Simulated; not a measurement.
# SiO2 (P4_2/mnm): Si_i (4-fold void), q = +3, part 2 of 2

How does the lattice of SiO2 (P4_2/mnm) respond to Si_i (4-fold void) at charge +3, and which states lie at the filling edge? The model is a cell of 96 host atoms with 1 Si put in.

Plane-wave PAW DFT, r2SCAN; relaxation and single points of a defect supercell at fixed charge in a uniform background.

So far: The starting structure; Geometry, r2SCAN.

### 2. Geometry, r2SCAN (continued)

Level of this step: plane-wave PAW DFT, r2SCAN; relaxation of all atoms of a defect supercell at fixed charge in a uniform background; PAW set soft_1.

Step by step:

| step | energy less that of the first step (eV) | largest force component (eV/Å) |
| --- | --- | --- |
| 1 | 0.0000 | 10.1623 |
| 2 | -5.7149 | 6.6578 |
| 3 | -9.7510 | 2.4163 |
| 4 | -10.8807 | 1.0255 |
| 5 | -10.6655 | 2.6532 |
| 6 | -11.2183 | 0.6888 |
| 7 | -11.3192 | 0.8041 |
| 8 | -11.4064 | 0.5191 |
| 9 | -11.6558 | 1.2775 |
| 10 | -11.6936 | 2.5668 |
| 11 | -12.4891 | 0.8334 |
| 12 | -12.9459 | 0.6437 |
| 13 | -13.1087 | 1.0418 |
| 14 | -13.1443 | 0.1361 |
| 15 | -13.1481 | 0.0711 |
| 16 | -13.1483 | 0.0048 |

Relaxation step 5 was tried and not accepted.

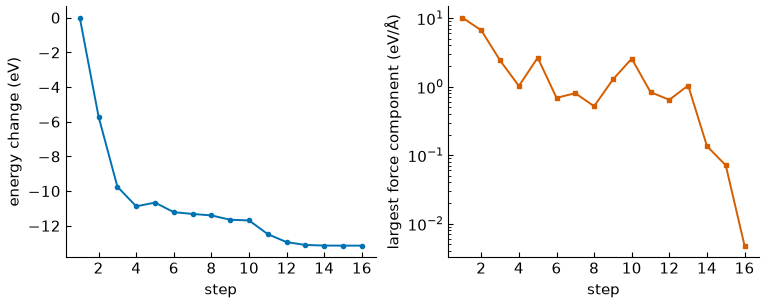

Energy and largest force along the relaxation.

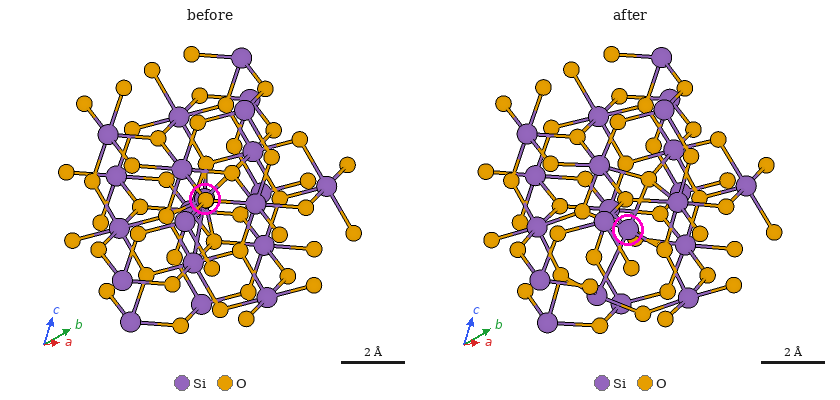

Before and after: the atoms that start within 5 Å of the centre. Si97, which moves most, is ringed if it is among them.

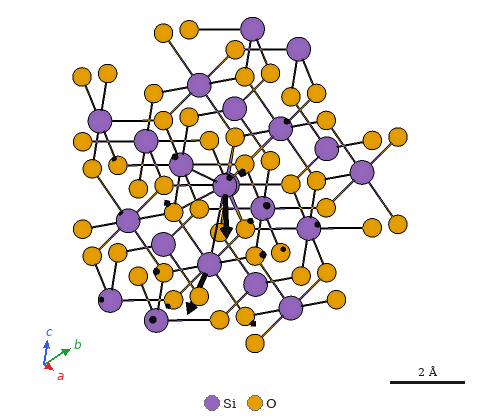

Displacements in the relaxation from the typed sites near the centre, exaggerated, the mean shift taken out; the longest in the cell stands for 1.17 Å.

The atoms that moved most (Å, from the sites as typed, ahead of the random displacement, the mean shift of all atoms taken out):

| atom | dx | dy | dz | length |
| --- | --- | --- | --- | --- |
| Si97 | -0.929 | 0.261 | 0.660 | 1.169 |
| Si52 | -1.120 | -0.261 | -0.007 | 1.150 |
| O60 | 0.222 | 0.130 | -0.006 | 0.257 |
| O70 | -0.179 | -0.130 | -0.007 | 0.221 |
| O68 | 0.086 | 0.069 | -0.155 | 0.190 |
| O31 | 0.088 | 0.069 | 0.142 | 0.180 |
| O54 | -0.045 | -0.069 | -0.156 | 0.176 |
| Si62 | 0.058 | 0.132 | -0.089 | 0.169 |

The largest force component ends at 0.0048 eV/Å, within the tolerance of 0.02 eV/Å. The energy fell by 13.15 eV, counted from the randomly displaced start.

Neighbours of Si97 at the end:

```
atom  distance (Å)
 O83         1.616
 O68         1.628
 O31         1.628
 O70         1.797
Si52         2.343
Si62         2.614
Si37         2.614
 O72         2.647
```

Among the bonds that opened: O83–Si52 1.81 to 2.76 Å; O68–Si52 1.76 to 2.75 Å; O31–Si52 1.76 to 2.75 Å.

Among the atoms that came to bonding distance: O31–Si97 1.63 Å (from 2.51).

### 3. Single point

The relaxed structure is kept and the sampling changed to a 2×2×2 shifted mesh. This run also reports how far each state near the gap is spread, and the spin density at the nuclei.

The sampling is now a 2×2×2 shifted mesh.

The input, qp3_M1.point/input.yaml:

```yaml
crystal:
  checkpoint: "../qp3_M1.relax.run"
  host: checkpoint
total_charge: 3
basis:
  ecutwfc: 500
  xc_grid: 2
hamiltonian:
  xc: r2scan
  pseudopotentials: { kind: paw, paw: { folder: soft_1 } }
kpoints:
  mp_grid: { grid: [2, 2, 2], shift: [0.5, 0.5, 0.5] }
magnetization:
  spin_polarized: true
  initial_magnetization: 1
  spin_locking: { lock_magnetization: hard }
scf:
  occupations: { method: fermi_dirac, width: 0.01 }
  max_iter: 80
output:
  forces: true
  eigenvalues: true
  charged_corrections:
    epsilon: [3.41, 3.41, 3.58]
    static_epsilon: [11.6, 11.6, 9.01]
    defect_position: [0.6875, 0.4375, 0.5625]
  eigenstates: { localisation: true }
  populations: true
  efg: {}
  band_densities: [{ bands: [v1, v1] }, { bands: [c1, c1] }]
  write_density: true
  write_potential: true
  volumetric_format: npy
  elf: true
checkpoint:
  read: "../qp3_M1.relax.run"
  write: "../qp3_M1.point.run"
  compress: false
  write_wavefunctions: false
  write_every: 100000
```

On the command line:

```sh
dft run input.yaml --threads 8 --pin off --max-ram 22609MiB --backend cpu --events-out ev --progress --plain --runs-dir out
```

Numbers of over 12 decimals in the logs are rounded to 6 here.

Log:

```text
[...]
Warning: the atoms were moved onto the symmetric positions of the space group found under crystal.symmetry.tolerance 1.0e-5 (fractional; [...]
[...]
Warning: checkpoint.read: the run can stay near the saved state's solution: 90 site(s) moved relative to the saved geometry (max |Δs| = 6.133e-6 fractional); [...]
crystal.checkpoint: the structure is that of <dir>, a `relax` run, at its step 16: its result, under r2scan at a charge of 3 e; 97 atoms read, 0 with a starting moment; crystal.structure_sha256 for this input is
[...]
Crystal: 97 atoms, lattice volume = 747.688 Å³
Basis set: ecut = 500 eV, 18959 PW (Γ), exchange–correlation on 150×150×180 points (8 copies of the dense FFT grid, shifted against one another)
Bands: 354, of which v1, the nominal top of the filled ones, is band 257 counted from 1 (256 counted from 0)
Symmetry: 2 space group operations
[...]
k-points: 4 of 8
[...]
Starting moments: Σ|m| = 1 μB on 97 of 97 sites; this step starts from the density that it was given
[...]
SCF iter   1: F=—  HF=-57620.228521 eV  |F-HF|=—  |Δ(HF+E_count)|=         —  Δρ=2.34e-4 (↑2.26e-4 ↓2.34e-4)  dr2=9.98e-4  dr2_τ=2.08e-5  dr2_m=5.72e-6  M=1.000 μB ∫|m|=1.087 μB  β_m=1.20  ethr=1.04e-7  ⟨swp⟩=15.8  Hψ=27257  notcnv=0  defer=13
eigensolver tolerance schedule calibrated: the retry pair's looser diagonalisation under-reported the residual by θ = 0.47 (0.10/decade); [...]
[...]
SCF iter   2: F=—  HF=-57620.228374 eV  |F-HF|=—  |Δ(HF+E_count)|=   1.47e-4  Δρ=1.32e-4 (↑1.32e-4 ↓1.32e-4)  dr2=3.03e-4  dr2_τ=3.96e-6  dr2_m=3.91e-8  M=1.000 μB ∫|m|=1.087 μB  β_m=1.20  ethr=1.04e-7  ⟨swp⟩=2.0  Hψ=5205  notcnv=0  defer=7  κ⁻¹=1.0e0(r=1)
[...]
SCF iter   7: F=-57620.228950 eV  HF=-57620.228950 eV  |F-HF|=1.95e-9  |Δ(HF+E_count)|=   4.55e-8  Δρ=9.46e-7 (↑9.46e-7 ↓9.24e-7)  dr2=1.37e-8  dr2_τ=3.44e-10  dr2_m=2.11e-10  M=1.000 μB ∫|m|=1.087 μB  ethr=1.80e-11  ⟨swp⟩=8.0  Hψ=15081  notcnv=0
SCF 1 converged in 7 iterations: F = -57620.228950 eV  dr2 = 1.37e-8
[...]
this state was not tested for a lower state beside it, because the mixer in use, unlike msr1, does not test its closes by its own steps (another_mixer; see scf.mixing.algorithm and scf.lower_state_search)
SCF converged after 7 iterations
Magnetization: 1.0000 μB (257.0000 up, 256.0000 down)
Absolute magnetization: 1.0898 μB (∫|ρ↑−ρ↓|, with the PAW one-centre terms)
[...]
Per-site moments (μB) at R_I (Å): [(-1.753822633570565e-5, 0.719885), (0.000466556, 0.705443), (-5.806317201471639e-6, 0.707544), [... 94 left out ...]
Free energy (F): -57620.228950 eV
[...]
Internal energy: -57620.228950 eV  (E = F + TS)
E sigma→0 (E₀):  -57620.228950 eV
Fermi energy:    13.265611 (↑ 14.533343, ↓ 12.431242) eV
[...]
--- Forces (eV/Å), atoms counted from 1 ---
  atom   1  Si    -0.00009036     0.00240283     0.00138889
  atom   2  Si     0.00088797    -0.00408870    -0.00278910
  [... 21 atoms left out ...]
  atom  24  O     -0.02709594     0.02622312    -0.00332966
  [... 37 atoms left out ...]
  atom  62  Si     0.00424862     0.00085760     0.00375775
  [... 5 atoms left out ...]
  atom  68  O      0.02186854     0.02394137    -0.01055163
  [... 1 atom left out ...]
  atom  70  O      0.04268347    -0.01857690     0.00814761
  [... 7 atoms left out ...]
  atom  78  O     -0.02467796    -0.02561122     0.00030415
  [... 4 atoms left out ...]
  atom  83  O     -0.01654663     0.01036876    -0.00239625
  [... 1 atom left out ...]
  atom  85  Si    -0.00088797     0.00408870     0.00278910
  [... 1 atom left out ...]
  atom  87  Si    -0.00131265     0.00150898     0.00026039
  [... 1 atom left out ...]
  atom  89  O     -0.02028274    -0.02453446    -0.00450123
  [... 7 atoms left out ...]
  atom  97  Si    -0.02706769    -0.00730346     0.00408157
  max |Σ_I F_I| component: 6.94e-18 eV/Å
--- PAW observables at the nuclei: V_zz in 10²¹ V/m², potentials from the cell's mean, atoms counted from 1 ---
  [... 46 lines on atoms farther from the defect left out ...]
  atom  24  O  V_zz =   -11.605306   η = 0.1987   by run symmetry: allowed
            electrostatic potential = -626.712465 V   contact ρ = 2152.555724 e/Å³   contact ρ_s (e/Å³): all electrons -0.007210, valence -0.007819
  [... 74 lines on atoms farther from the defect left out ...]
  atom  62  Si V_zz =    -1.181230   η = 0.6722   by run symmetry: allowed
[...]
atom  68  O  V_zz =    -9.282580   η = 0.4849   by run symmetry: allowed
[...]
atom  70  O  V_zz =    +0.568219   η = 0.9967   by run symmetry: allowed
[...]
atom  78  O  V_zz =   -10.675670   η = 0.1464   by run symmetry: allowed
[...]
atom  83  O  V_zz =    -8.930547   η = 0.1418   by run symmetry: allowed
[...]
atom  85  Si V_zz =    +1.252581   η = 0.9534   by run symmetry: allowed
[...]
atom  87  Si V_zz =    +2.903300   η = 0.2640   by run symmetry: allowed
[...]
atom  89  O  V_zz =   -10.677483   η = 0.1466   by run symmetry: allowed
[...]
atom  97  Si V_zz =    -1.972303   η = 0.5661   by run symmetry: allowed
[...]
F Makov-Payne    = n/a  (the rows are of the electrons' constant alone; dft place-levels tells what screens the charge)
[...]
--- Band table (eV; the first three rows and the last of 8) ---
[...]
[... further k-points left out ...]
--- Löwdin populations: 97 sites ---
  site symbol       q [e]    m [muB]
     0     Si      2.3226    -0.0000
     1     Si      2.3186     0.0002
  [... 21 atoms left out ...]
    23      O      6.7313    -0.0004
  [... 37 atoms left out ...]
    61     Si      2.3148     0.0021
  [... 5 atoms left out ...]
    67      O      6.6993     0.0594
  [... 1 atom left out ...]
    69      O      6.6766     0.0010
  [... 7 atoms left out ...]
    77      O      6.7312     0.0003
  [... 4 atoms left out ...]
    82      O      6.6995     0.0540
  [... 1 atom left out ...]
    84     Si      2.3186     0.0002
  [... 1 atom left out ...]
    86     Si      2.3241     0.0005
  [... 1 atom left out ...]
    88      O      6.7313     0.0003
  [... 7 atoms left out ...]
    96     Si      2.4491     0.2646
  spilling = 0.012059 (of n_electrons = 513.000000)
--- Band densities, each state counted as filled ---
  window                                       electrons  max residual (eV)  cut levels
  bands: [v1, v1]                    1.000000 + 1.000000             3.7e-4           0
  bands: [c1, c1]                    1.000000 + 1.000000             2.8e-4           0
```

Wall time 2 min (8 threads of Arm Neoverse V2, shared host); peak memory 10 GiB.

In the SCF lines HF is the Harris–Foulkes energy and dr2 the Hartree energy of the density residual, in eV; the loop may stop once dr2 is under the threshold and the program's other checks hold. Hψ counts applications of the Hamiltonian.

Under r2SCAN at a 2×2×2 shifted mesh the largest force component on this structure is 0.04 eV/Å.

States next to the filling edge at the first k-point, on the run's own zero (eigenstates.tsv). The participation number counts the atoms that a state is spread over, of 97; bands count from 0.

```
spin  band  energy (eV)  occupation  participation  largest share on  share
down   250        9.368        1.00           41.2               O30   0.05
down   251        9.383        1.00           34.2               O20   0.06
down   252        9.444        1.00           47.8               O42   0.04
down   253        9.540        1.00           43.7               O19   0.05
down   254        9.692        1.00           52.0               O44   0.03
down   255       10.206        1.00           56.1               O23   0.03
down   256       14.660        0.00            6.3              Si52   0.26
down   257       17.227        0.00           76.4               Si3   0.03
down   258       18.193        0.00           58.7               Si3   0.04
down   259       18.417        0.00           54.1              Si27   0.04
down   260       18.537        0.00           59.4              Si37   0.04
  up   251        9.379        1.00           34.8               O20   0.06
  up   252        9.439        1.00           47.6               O42   0.04
  up   253        9.534        1.00           43.3               O19   0.05
  up   254        9.689        1.00           51.6               O44   0.03
  up   255       10.202        1.00           55.9               O23   0.03
  up   256       11.837        1.00            7.1              Si52   0.23
  up   257       17.192        0.00           76.5               Si3   0.03
  up   258       18.183        0.00           58.0               Si3   0.04
  up   259       18.395        0.00           50.7               Si3   0.04
  up   260       18.497        0.00           57.7              Si25   0.04
  up   261       18.553        0.00           54.3              Si52   0.04
```

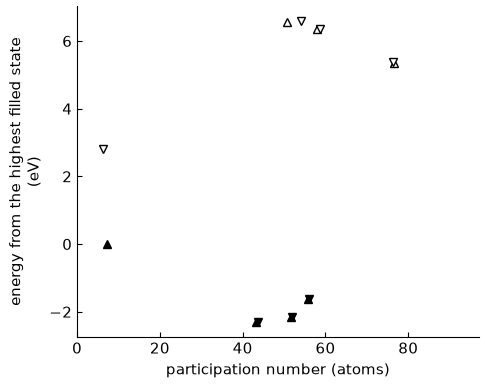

States next to the filling edge at the first k-point: energy against spread. Filled marks are occupied, open marks empty; triangles up and down are the spins.

Under r2SCAN at the first k-point of a 2×2×2 shifted mesh, the highest filled state is spin up, spread over 7 of 97 atoms, and the lowest empty one, 2.82 eV above it, is spin down, spread over 6 of 97 atoms.

Löwdin populations of the atoms near the centre, and their excess over far atoms of the same element, which can also hold differences between inequivalent host sites (the log counts sites from 0):

```csv
atom,distance from the centre (Å),electrons,excess
Si97,1.17,2.449,0.131
O70,1.47,6.677,-0.044
O83,1.63,6.700,-0.021
O89,1.70,6.731,0.010
O68,1.70,6.699,-0.022
Si85,2.29,2.319,0.000
Si87,2.30,2.324,0.006
Si62,2.35,2.315,-0.004
```

The largest moments in the atoms' spheres: O29 0.05, O68 0.05, O31 0.05, O54 0.05, Si52 0.05, Si97 0.05 μB.

Contact couplings A = (2/3) μ0 ge μB gN μN ρs / (2S h), for each element's most abundant magnetic isotope:

```csv
atom,isotope,distance from the centre (Å),contact spin density (e/Å³),A (MHz)
Si52,29Si,3.29,2.54,-334.4
Si97,29Si,1.17,2.54,-334.4
O9,17O,3.77,0.749,-67.3
O83,17O,1.63,0.749,-67.3
O29,17O,3.75,0.542,-48.6
O68,17O,1.70,0.542,-48.6
O31,17O,2.60,0.539,-48.4
O54,17O,3.18,0.539,-48.4
Si28,29Si,4.74,0.0447,-5.9
O11,17O,5.84,0.0609,-5.5
```

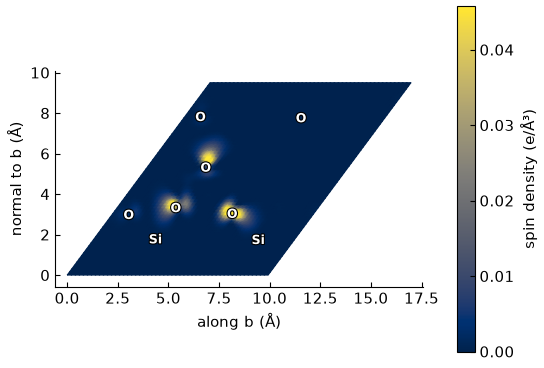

Spin density in the bc plane at fractional x = 0.687, through the centre, with atoms of Si and O within 0.45 Å of it.

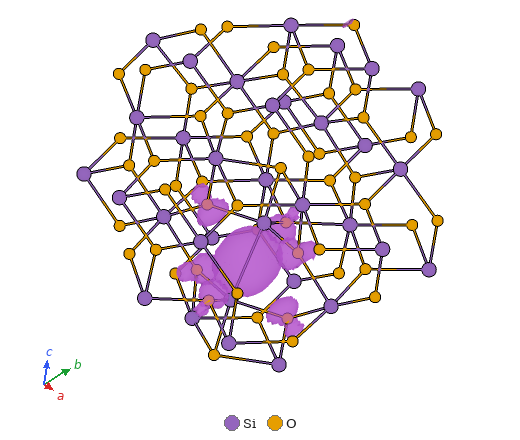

Surface of spin density = 0.045 e/Å³, which holds about 70 % of the integral of its size. Atoms within 5.5 Å of the centre are drawn.

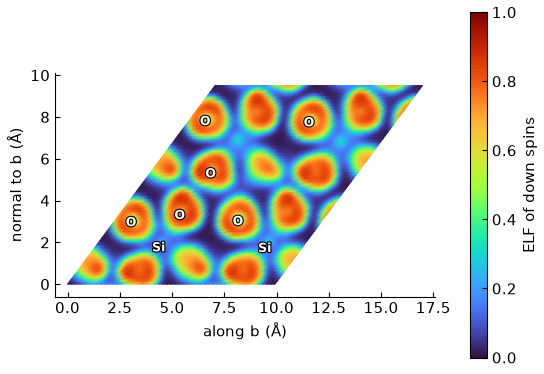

ELF of down spins in the bc plane at fractional x = 0.687, through the centre, with atoms of Si and O within 0.45 Å of it. It is the smooth field of the valence electrons, not physical close to the nuclei.

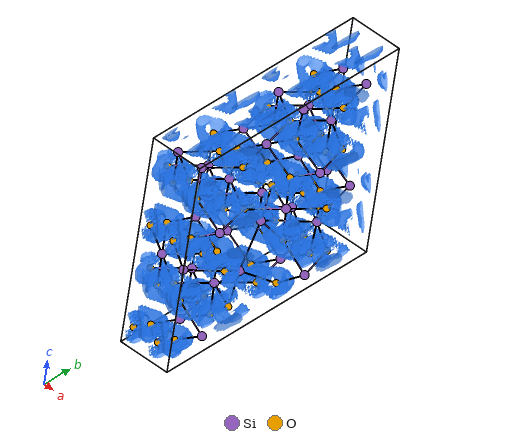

Surface of ELF of down spins = 0.8. Bonds to atoms that aren't drawn are left out.

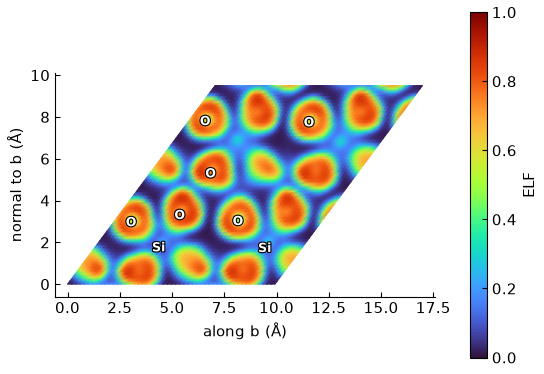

ELF in the bc plane at fractional x = 0.687, through the centre, with atoms of Si and O within 0.45 Å of it. It is the smooth field of the valence electrons, not physical close to the nuclei.

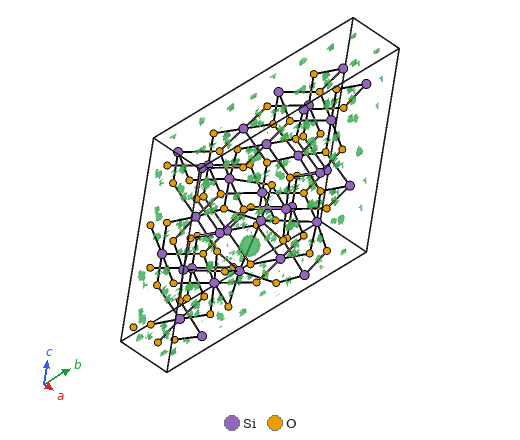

Surface of ELF = 0.85. Bonds to atoms that aren't drawn are left out.

### 4. Results

```
charge                                                                 : +3
total moment                                                           : 1.00 μB, locked in the input
energy gained in the first finished relaxation of this state as set up : 13.15 eV, from the start as set up
largest displacement from the places given at the start                : 1.17 Å
neighbours of Si97                                                     : O 1.62, O 1.63, O 1.63, O 1.80, Si 2.34, Si 2.61, Si 2.61, O 2.65 Å
highest filled state at the first k-point                              : spin up, spread over 7 of 97 atoms
lowest empty state at the first k-point                                : 2.82 eV above it, spin down, spread over 6 of 97 atoms
largest contact hyperfine coupling                                     : -334 MHz (29Si, Si52)
```

What this shows: At charge +3 the cell relaxes by 13.15 eV from its start (a figure that depends in part on that start) in its first finished relaxation; after the last one (r2SCAN) atoms stand up to 1.17 Å from the places given at the start; at the first k-point the highest filled state is spread over 7 of 97 atoms and the lowest empty one lies 2.82 eV above it. The energy fell by 13.148 eV from the randomly displaced start; against the sites as typed, Si97 ends farthest off, by 1.17 Å, once the mean shift is taken out. Si97 ends 1.17 Å from where it was put, so the defect's name tells the start alone. What this leaves open: r2SCAN makes the gap too small and tends to spread out bound carriers.

[Logs are printed without paths, hosts, clocks, repeated set-up lines and the standing remarks that a program may print on its own settings, such as how far it seeks lower states.]

[Hosts, paths, dates, database ids (printed as entryN), source tags and the programs' standing remarks are cut or masked in the printed files.]

[A defect's name tells the site on which it was built; relaxed atoms can leave that site.]

[For some hosts the program warned that the k-mesh of the response run may be too coarse for force constants and the static dielectric constant; such warnings are not shown here.]
